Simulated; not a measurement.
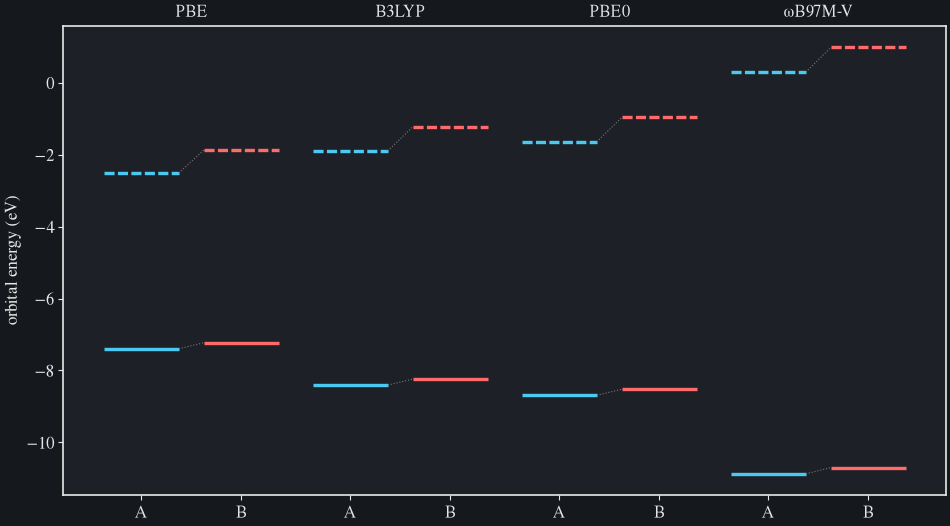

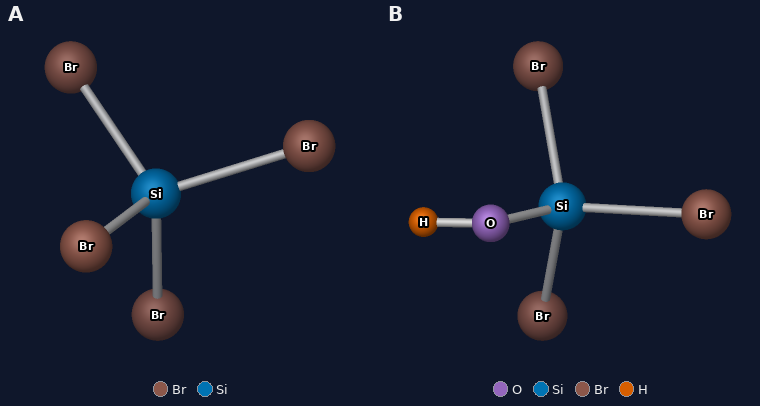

One change: A, SiBr₄ (SMILES Br[Si](Br)(Br)Br), becomes B, SiHOBr₃ (SMILES O[Si](Br)(Br)Br). Br on Si is replaced by OH. HOMO (solid) and LUMO (dashed) computed in def2-TZVPP at PBE0-D4/def2-TZVP geometries, both minima by their frequencies, gas phase. Empty levels above zero depend strongly on the basis.

Q: What does the change do to HOMO and LUMO?

A: PBE: the HOMO rises by 0.17 eV, the LUMO rises by 0.64 eV, and the separation goes from 4.89 to 5.36 eV. B3LYP: the HOMO rises by 0.17 eV, the LUMO rises by 0.67 eV, and the separation goes from 6.51 to 7.02 eV. PBE0: the HOMO rises by 0.17 eV, the LUMO rises by 0.68 eV, and the separation goes from 7.05 to 7.55 eV. ωB97M-V: the HOMO rises by 0.17 eV, the LUMO rises by 0.69 eV, and the separation goes from 11.17 to 11.68 eV.

Q: Do the functionals agree on the effect?

A: They agree on the direction for both levels; the HOMO shift lies between 0.17 and 0.17 eV and the LUMO shift between 0.64 and 0.69 eV, while the separations themselves differ by up to 6.3 eV between functionals.
